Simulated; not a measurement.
# Run report: CH7GaS, geometry relaxation

The run: geometry relaxation of CH7GaS. Method and program: RKS r2SCAN-D4/def2-SVP.

The input holds or restrains some coordinates. It belongs to a series of runs on one base structure; here: pulled along the bonds that form and break, towards end A.

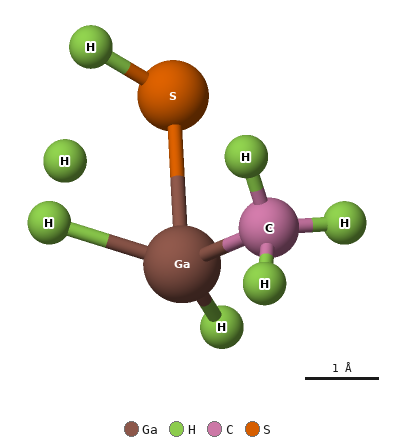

Fig. 1: The starting structure (ball-and-stick view, seen at a tilt). Sticks mark near contacts. Bond lengths as drawn: C–Ga 1.98 Å, C–H 1.11 Å, Ga–H 1.57 to 1.92 Å, Ga–S 2.57 Å and H–S 1.40 Å.

## Input
```yaml
crystal:
  periodic: [false, false, false]
  atoms:
    - { symbol: Ga, position_ang: [0.0, 0.0, 0.0] }
    - { symbol: H, position_ang: [0.0, 0.0, 1.92] }
    - { symbol: C, position_ang: [1.7147, 0.0, -0.99] }
    - { symbol: H, position_ang: [2.0443, -1.0462, -1.1602] }
    - { symbol: H, position_ang: [1.5782, 0.508, -1.9674] }
    - { symbol: H, position_ang: [2.4842, 0.5381, -0.3982] }
    - { symbol: H, position_ang: [-1.3596, 0.0, -0.785] }
    - { symbol: S, position_ang: [0.1152, 2.4362, 0.8104] }
    - { symbol: H, position_ang: [0.6677, 2.4753, 2.0961] }
    - { symbol: H, position_ang: [0.0464, 0.9814, 1.9671] }
basis:
  gaussian: { orbitals: def2-SVP }
hamiltonian:
  xc: r2scan
  dispersion: d4
relax:
  f_tol: 0.15
  max_steps: 25
  restrain:
    - { distance: [0, 7], at: 3.47, k: 30.0 }
    - { distance: [9, 1], at: 1.86, k: 30.0 }
    - { distance: [0, 1], at: 1.57, k: 30.0 }
    - { distance: [9, 7], at: 1.4, k: 30.0 }
```

Launch command:
```bash
dft run input.yaml --threads 4 --pin off --max-ram 5120MiB --backend cpu --events-out ev --progress --plain --runs-dir out
```

## Log
```
The last accepted step is kept in [file] (removed where the run ends without a failure and the disk answers)
Engine: dft, aarch64-unknown-linux-gnu
Functional definition: r2SCAN
  parameter k0 = 0.174
  parameter k1 = 0.065
  parameter a1 = 4.9479
  exchange = r2scan_x(k0 = k0, k1 = k1, a1 = a1)
  correlation = r2scan_c
1124 factors; their error is unknown
mean field evaluation 1: about -64342.8293 eV, gradient 5.6e1 eV
mean field evaluation 2: about -64327.6537 eV, gradient 8.6e1 eV
mean field evaluation 4: about -64349.9537 eV, gradient 4.3e0 eV
mean field evaluation 8: about -64350.0206 eV, gradient 2.0e-1 eV
mean field evaluation 16: about -64349.9693 eV, gradient 2.0e-4 eV
mean field -64349.96931938 eV, -2364.8177545114 hartree, gradient 9.0e-6 eV, S^2 0.000000; 0 other end points of the search recorded, 0 dependent functions left out
the calculation of the forces begins
reference -64349.96933038 eV, -2364.8177549155 hartree; 30, 30 occupied and 69, 69 virtual orbitals, 1124 factors
relax step   1: F+E_penalty+E_count = -64350.02101840 eV  Δ(F+E_penalty+E_count) = +0.000e0 eV  max|allowed force component| = 1.841e0 eV/Å  E_restraint = 28.67927352 eV  max|allowed force component, restraints' pulls added| = 3.577e1 eV/Å  Δτ_max = 0.0000 Å  (30 SCF iters, accepted)
  distance Ga 0 - S 7 = 2.5700 Å
  distance H 9 - H 1 = 0.9836 Å
  distance Ga 0 - H 1 = 1.9200 Å
  distance H 9 - S 7 = 1.8599 Å
these checks for a lower state are left out or cut short: starts, cluster_reference, orbital_swaps, neighbouring_geometries, increment
1124 factors; their error is unknown
mean field -64349.82537974 eV, -2364.8124648272 hartree, gradient 2.4e-5 eV, S^2 0.000000; 0 other end points of the search recorded, 0 dependent functions left out
[... from here on the field's lines of each further geometry are left out, up to the last ...]
relax step   2: F+E_penalty+E_count = -64349.87320213 eV  Δ(F+E_penalty+E_count) = +1.478e-1 eV  max|allowed force component| = 2.107e0 eV/Å  E_restraint = 12.98078929 eV  max|allowed force component, restraints' pulls added| = 2.378e1 eV/Å  Δτ_max = 0.1966 Å  (35 SCF iters, accepted)
relax step   3: F+E_penalty+E_count = -64350.01277793 eV  Δ(F+E_penalty+E_count) = -1.396e-1 eV  max|allowed force component| = 2.099e0 eV/Å  E_restraint = 3.64226060 eV  max|allowed force component, restraints' pulls added| = 1.087e1 eV/Å  Δτ_max = 0.1948 Å  (34 SCF iters, accepted)
relax step   4: F+E_penalty+E_count = -64350.65875459 eV  Δ(F+E_penalty+E_count) = -6.460e-1 eV  max|allowed force component| = 2.018e0 eV/Å  E_restraint = 0.20201649 eV  max|allowed force component, restraints' pulls added| = 1.829e0 eV/Å  Δτ_max = 0.1935 Å  (33 SCF iters, accepted)
relax step   5: F+E_penalty+E_count = -64351.19313385 eV  Δ(F+E_penalty+E_count) = -5.344e-1 eV  max|allowed force component| = 1.400e0 eV/Å  E_restraint = 0.02700967 eV  max|allowed force component, restraints' pulls added| = 1.362e0 eV/Å  Δτ_max = 0.1947 Å  (28 SCF iters, accepted)
relax step   6: F+E_penalty+E_count = -64351.36826849 eV  Δ(F+E_penalty+E_count) = -1.751e-1 eV  max|allowed force component| = 7.995e-1 eV/Å  E_restraint = 0.01964123 eV  max|allowed force component, restraints' pulls added| = 9.506e-1 eV/Å  Δτ_max = 0.1943 Å  (28 SCF iters, accepted)
relax step   7: F+E_penalty+E_count = -64351.42412781 eV  Δ(F+E_penalty+E_count) = -5.586e-2 eV  max|allowed force component| = 6.238e-1 eV/Å  E_restraint = 0.00567974 eV  max|allowed force component, restraints' pulls added| = 1.245e-1 eV/Å  Δτ_max = 0.2000 Å  (28 SCF iters, accepted)
relax step   8: F+E_penalty+E_count = -64351.42461760 eV  Δ(F+E_penalty+E_count) = -4.898e-4 eV  max|allowed force component| = 8.643e-1 eV/Å  E_restraint = 0.00979092 eV  max|allowed force component, restraints' pulls added| = 8.963e-1 eV/Å  Δτ_max = 0.1974 Å  (28 SCF iters, rejected (line search))
relax step   9: F+E_penalty+E_count = -64351.43349345 eV  Δ(F+E_penalty+E_count) = -9.366e-3 eV  max|allowed force component| = 6.126e-1 eV/Å  E_restraint = 0.00621214 eV  max|allowed force component, restraints' pulls added| = 2.675e-1 eV/Å  Δτ_max = 0.0970 Å  (28 SCF iters, accepted)
the calculation of the forces begins
reference -64351.39845603 eV, -2364.8702743144 hartree; 30, 30 occupied and 69, 69 virtual orbitals, 1124 factors
relax step  10: F+E_penalty+E_count = -64351.44143282 eV  Δ(F+E_penalty+E_count) = -7.939e-3 eV  max|allowed force component| = 6.605e-1 eV/Å  E_restraint = 0.00545284 eV  max|allowed force component, restraints' pulls added| = 1.064e-1 eV/Å  Δτ_max = 0.1000 Å  (27 SCF iters, accepted)
  distance Ga 0 - S 7 = 3.4619 Å
  distance H 9 - H 1 = 1.8665 Å
  distance Ga 0 - H 1 = 1.5741 Å
  distance H 9 - S 7 = 1.3845 Å
1124 factors; their error is unknown
mean field evaluation 96: about -64351.3984 eV, gradient 1.1e-1 eV
```

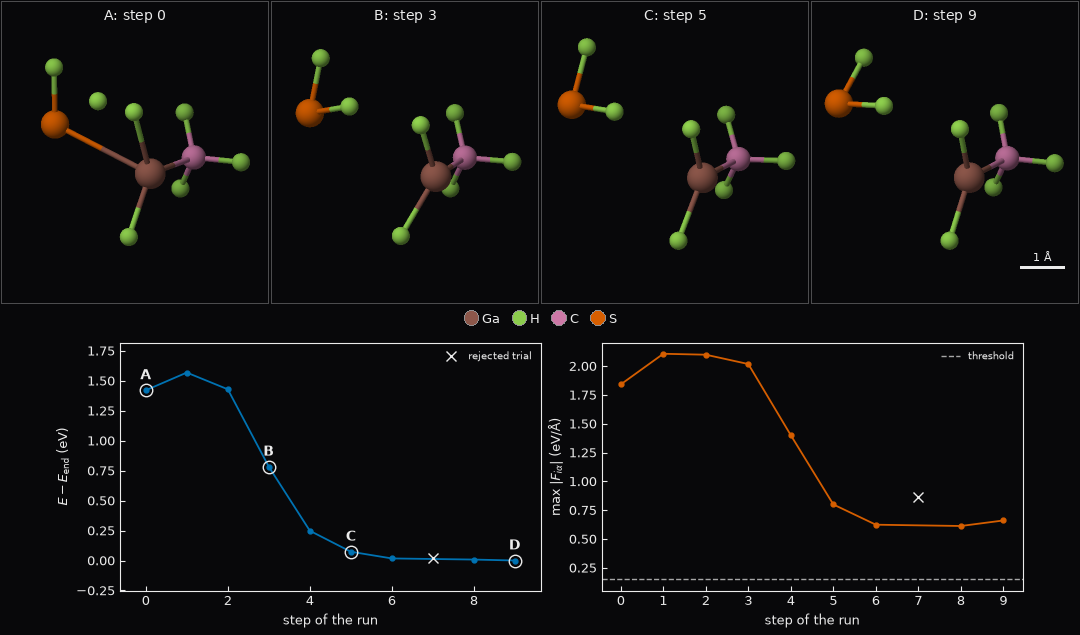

Fig. 2: Frames of the restrained relaxation (ball-and-stick view, seen at a tilt) above the curves, on which the letters mark them (the first geometry is step 0 here and step 1 in the log).

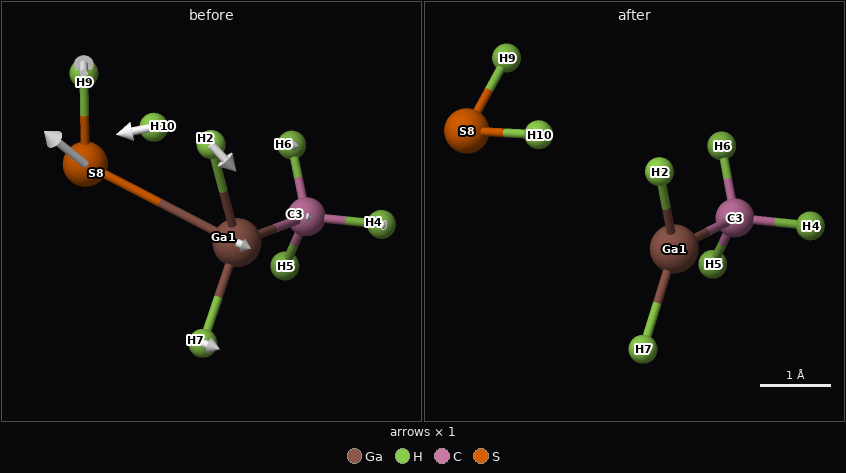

Fig. 3: Before (left) and after (right) the restrained relaxation, at one scale (ball-and-stick view, seen at a tilt). The white arrows give the displacements, at true length. The energy falls by 1.420 eV in 9 geometry steps. The largest force component goes from 1.8 to 0.66 eV/Å. The line search rejected the trial step at point 7 (counted from 0) and went back. The largest move after the best rigid fit is that of S8, 0.95 Å. By element the largest moves are S 0.95 Å, H 0.59 Å, Ga 0.23 Å, C 0.08 Å. Distances before and after: Ga1–S8 2.570 → 3.462 Å, S8–H10 1.860 → 1.385 Å, Ga1–H2 1.920 → 1.574 Å, S8–H9 1.400 → 1.355 Å. New bonds form: S8–H10 (1.86 → 1.38 Å). Bonds break: Ga1–S8 (2.57 → 3.46 Å). Among the angles that change: C3–Ga1–H7 120.0° → 122.7°, H2–Ga1–H7 120.0° → 117.5°, Ga1–C3–H6 109.5° → 111.8°. (Atoms are counted from 1 in the order of the input.)

```
mean field -64351.39844452 eV, -2364.8702738916 hartree, gradient 1.4e-5 eV, S^2 0.000000; 1 other end points of the search recorded, 0 dependent functions left out
the calculation of the forces begins
reference -64351.39845603 eV, -2364.8702743144 hartree; 30, 30 occupied and 69, 69 virtual orbitals, 1124 factors
Total energy: -64351.44144432 eV, -2364.8718541052 hartree
Atom 0 at     0.010055    -0.210142    -0.082914 Å, force    -0.000573     0.240717     0.012766 eV/Å
Atom 1 at    -0.037524    -0.321834     1.486454 Å, force     0.019759    -0.224728     0.066719 eV/Å
Atom 2 at     1.740994    -0.095303    -0.997560 Å, force    -0.008044     0.019057     0.019036 eV/Å
Atom 3 at     2.109809    -1.113328    -1.212519 Å, force     0.000485    -0.006267    -0.000118 eV/Å
Atom 4 at     1.653653     0.434632    -1.957959 Å, force     0.009835    -0.001630    -0.006881 eV/Å
Atom 5 at     2.499672     0.405788    -0.377184 Å, force     0.007123    -0.011546    -0.007570 eV/Å
Atom 6 at    -1.352209    -0.259592    -0.852828 Å, force    -0.007561     0.001913    -0.006147 eV/Å
Atom 7 at    -0.185440     2.798526     1.618424 Å, force     0.085580    -0.660538     0.040457 eV/Å
Atom 8 at     1.140465     2.790686     1.898834 Å, force    -0.097946     0.016015    -0.054803 eV/Å
Atom 9 at    -0.288375     1.463367     1.970052 Å, force    -0.008657     0.627007    -0.063460 eV/Å
Dipole moment:     0.317902    -0.107348     0.046437 e Å
```

## Trajectory as extended XYZ (Å, eV, eV/Å), 10 frames, from step=1 to step=10
```
10
Properties=species:S:1:pos:R:3:forces:R:3 step=1 energy=-64350.02102
Ga    0.0000    0.0000    0.0000    0.5574   1.8413   0.0919
H     0.0000    0.0000    1.9200    0.0664  -0.0489  -0.0630
C     1.7147    0.0000   -0.9900    0.4650  -0.7778   0.6674
H     2.0443   -1.0462   -1.1602    0.1314   0.3245  -0.1355
H     1.5782    0.5080   -1.9674   -0.2466  -0.0836   0.3417
H     2.4842    0.5381   -0.3982   -0.2262  -0.2048  -0.2618
H    -1.3596    0.0000   -0.7850   -0.1955  -0.2760   0.7293
S     0.1152    2.4362    0.8104    0.0419   0.4264   1.0505
H     0.6677    2.4753    2.0961   -0.0316   0.0483  -1.0755
H     0.0464    0.9814    1.9671   -0.5623  -1.2494  -1.3450
10
Properties=species:S:1:pos:R:3:forces:R:3 step=2 energy=-64349.87320
Ga   -0.0016   -0.1456    0.0162    0.4480   1.4431   0.7225
H    -0.0058   -0.1363    1.8404    0.0363  -0.1076  -1.0073
C     1.7160   -0.0075   -0.9846   -0.0188  -0.3564   0.3595
H     2.0475   -1.0451   -1.1624    0.2821   0.1254  -0.1662
H     1.5751    0.5065   -1.9625   -0.1784  -0.2098   0.4389
H     2.4825    0.5364   -0.3994   -0.1870  -0.2163  -0.1252
H    -1.3610   -0.0042   -0.7774   -0.0301  -0.2439   0.5542
S     0.1111    2.5424    0.9051   -0.5425  -1.1873   0.7602
H     0.6770    2.4772    2.1086    0.9343   0.7915   0.5703
H     0.0503    1.1691    1.9088   -0.7438  -0.0387  -2.1069
10
Properties=species:S:1:pos:R:3:forces:R:3 step=3 energy=-64350.01278
Ga   -0.0027   -0.2988    0.0376    0.2900   1.7765   0.3890
H    -0.0090   -0.2632    1.7446    0.0063  -0.5041  -1.0425
C     1.7113   -0.0117   -0.9802   -0.3250  -0.4416   0.2792
H     2.0524   -1.0434   -1.1651    0.4342   0.0647  -0.2354
H     1.5729    0.5033   -1.9570   -0.2101  -0.2474   0.4180
H     2.4792    0.5330   -0.3999   -0.2012  -0.2211  -0.0030
H    -1.3581   -0.0074   -0.7709    0.1986  -0.4461   0.4667
S     0.1012    2.6282    0.9998   -1.0710  -1.7127  -0.0801
H     0.7020    2.4978    2.1328    1.8933   1.2760   1.9069
H     0.0421    1.3550    1.8511   -1.0150   0.4559  -2.0989
10
Properties=species:S:1:pos:R:3:forces:R:3 step=4 energy=-64350.65875
Ga   -0.0040   -0.4265    0.0210    0.3709   2.0177  -0.3662
H    -0.0006   -0.3753    1.6073   -0.0217  -0.6084  -0.0646
C     1.7011   -0.0422   -0.9743   -0.3058  -0.5223   0.1743
H     2.0897   -1.0509   -1.1869    0.4375   0.0343  -0.2387
H     1.5550    0.4863   -1.9371   -0.2111  -0.2092   0.2531
H     2.4589    0.5126   -0.3911   -0.2265  -0.2073   0.0931
H    -1.3430   -0.0486   -0.7548    0.0669  -0.5459   0.2122
S     0.0596    2.7378    1.1376   -0.3909  -1.4294   0.5043
H     0.8255    2.6259    2.2088    1.2241   1.1652   0.6836
H    -0.0510    1.4737    1.7621   -0.9435   0.3052  -1.2510
10
Properties=species:S:1:pos:R:3:forces:R:3 step=5 energy=-64351.19313
Ga    0.0031   -0.3886   -0.0217    0.4113   1.2055   0.0222
H    -0.0054   -0.4095    1.5590   -0.0135  -0.4179   0.0031
C     1.7062   -0.0848   -0.9796   -0.0964  -0.2997   0.0397
H     2.1494   -1.0651   -1.2253    0.1751   0.0779  -0.1001
H     1.5362    0.4666   -1.9206   -0.0458  -0.1232   0.0864
H     2.4332    0.4805   -0.3704   -0.1322  -0.1385   0.0268
H    -1.3474   -0.1208   -0.7508   -0.2075  -0.2935  -0.0546
S     0.0128    2.7966    1.2690    0.2418  -1.4000   0.8878
H     0.9650    2.7571    2.2439    0.0254   0.4814  -0.3385
H    -0.1621    1.4608    1.6892   -0.3581   0.9079  -0.5727
10
Properties=species:S:1:pos:R:3:forces:R:3 step=6 energy=-64351.36827
Ga    0.0182   -0.2972   -0.0702   -0.2503   0.3827  -0.2115
H    -0.0262   -0.3640    1.4992    0.0265  -0.2328   0.1150
C     1.7273   -0.1193   -1.0172   -0.0356  -0.0526  -0.0045
H     2.1878   -1.1013   -1.2242   -0.0306   0.0335   0.0093
H     1.5738    0.3946   -1.9800    0.0519  -0.0336   0.0392
H     2.4362    0.4608   -0.4050   -0.0012  -0.0230  -0.0413
H    -1.3931   -0.2627   -0.8093    0.3141  -0.0607   0.1310
S    -0.0383    2.8329    1.4529    0.3683  -0.7995   0.5298
H     1.0687    2.8543    2.2725   -0.4728  -0.0126  -0.4696
H    -0.2633    1.4947    1.7742    0.0297   0.7986  -0.0973
10
Properties=species:S:1:pos:R:3:forces:R:3 step=7 energy=-64351.42413
Ga    0.0226   -0.2401   -0.0694   -0.0221   0.2539  -0.0371
H    -0.0271   -0.3224    1.5003    0.0328  -0.2224   0.0902
C     1.7361   -0.1121   -1.0108    0.0024   0.0444  -0.0093
H     2.1475   -1.1130   -1.2273   -0.0132   0.0008   0.0268
H     1.6096    0.4101   -1.9720    0.0165  -0.0173   0.0050
H     2.4765    0.4331   -0.4055    0.0297  -0.0349  -0.0125
H    -1.3522   -0.2656   -0.8217    0.0013  -0.0097  -0.0052
S    -0.1229    2.8215    1.5456    0.0194  -0.6238   0.0780
H     1.1189    2.7929    2.0888   -0.0903  -0.0048  -0.1056
H    -0.3177    1.4885    1.8647    0.0235   0.6138  -0.0301
10
Properties=species:S:1:pos:R:3:forces:R:3 step=8 energy=-64351.42462 accepted=F
Ga    0.0242   -0.1997   -0.0690    0.0948   0.1990   0.0267
H    -0.0274   -0.3029    1.4987    0.0379  -0.2183   0.0864
C     1.7460   -0.1023   -1.0032    0.0256   0.0791   0.0025
H     2.1176   -1.1197   -1.2200   -0.0142   0.0192   0.0326
H     1.6444    0.4224   -1.9659   -0.0040  -0.0175  -0.0012
H     2.5108    0.4133   -0.4013    0.0081  -0.0537  -0.0058
H    -1.3302   -0.2505   -0.8340   -0.1352   0.0034  -0.0714
S    -0.1987    2.8114    1.6310    0.8283  -0.5400   0.1129
H     1.1603    2.7393    1.9034   -0.8643   0.0481  -0.1864
H    -0.3559    1.4815    1.9531    0.0230   0.4806   0.0036
10
Properties=species:S:1:pos:R:3:forces:R:3 step=9 energy=-64351.43349
Ga    0.0208   -0.2167   -0.0683    0.0562   0.2076  -0.0150
H    -0.0303   -0.3188    1.5011    0.0358  -0.2055   0.0739
C     1.7410   -0.1057   -1.0061   -0.0152   0.0661   0.0078
H     2.1319   -1.1155   -1.2202   -0.0153   0.0006   0.0293
H     1.6276    0.4156   -1.9693    0.0062  -0.0146   0.0027
H     2.4941    0.4249   -0.4034    0.0206  -0.0380  -0.0051
H    -1.3441   -0.2582   -0.8277   -0.0573   0.0050  -0.0319
S    -0.1611    2.8173    1.5903    0.2163  -0.6126   0.0734
H     1.1381    2.7698    1.9966   -0.2579   0.0169  -0.1234
H    -0.3268    1.4801    1.8999    0.0105   0.5745  -0.0117
10
Properties=species:S:1:pos:R:3:forces:R:3 step=10 energy=-64351.44143
Ga    0.0101   -0.2101   -0.0829   -0.0006   0.2407   0.0128
H    -0.0375   -0.3218    1.4865    0.0198  -0.2247   0.0667
C     1.7410   -0.0953   -0.9976   -0.0080   0.0191   0.0190
H     2.1098   -1.1133   -1.2125    0.0005  -0.0063  -0.0001
H     1.6537    0.4346   -1.9580    0.0098  -0.0016  -0.0069
H     2.4997    0.4058   -0.3772    0.0071  -0.0115  -0.0076
H    -1.3522   -0.2596   -0.8528   -0.0076   0.0019  -0.0061
S    -0.1854    2.7985    1.6184    0.0856  -0.6605   0.0405
H     1.1405    2.7907    1.8988   -0.0979   0.0160  -0.0548
H    -0.2884    1.4634    1.9701   -0.0087   0.6270  -0.0635
```

## Results in brief

```json
{"quantity": "outcome", "value": "converged under the restraints of the input"}
{"quantity": "total energy", "value": "−64351.4414 eV"}
{"quantity": "mean-field energy", "value": "−64351.3985 eV"}
{"quantity": "largest force (length of the vector) at the end, held atoms and coordinates included", "value": "0.667 eV/Å"}
{"quantity": "hardware", "value": "4 threads of Arm Neoverse V2, 24 GiB of memory available, shared host"}
{"quantity": "wall time", "value": "16 s (CPU time 59 s)"}
{"quantity": "peak memory", "value": "0.17 GiB"}
```
